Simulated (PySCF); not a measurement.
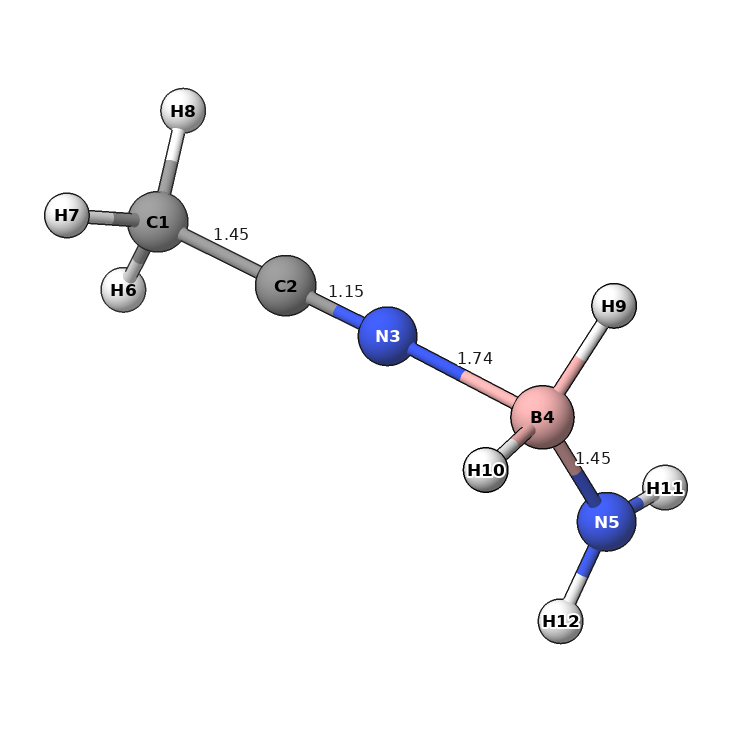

The numbers beside the sticks are distances in Å. Sticks don't show bond order. Computed geometry: PBE0-D3(BJ)/def2-SVP optimisation. No frequency run is at hand to confirm it as a minimum.

Assign a bond order to each marked bond.

Answer. C1–C2 single; C2–N3 triple; N3–B4 single; B4–N5 single. This is one Lewis structure.

Write the SMILES.

Answer. CC#[N+][BH2-]N

Cost: the PBE0-D3(BJ)/def2-SVP geometry optimisation behind this (12 atoms in its input) took 83 s on one thread of Arm Neoverse N1, with a peak memory of 0.42 GiB. The host was shared, so the time is rough.
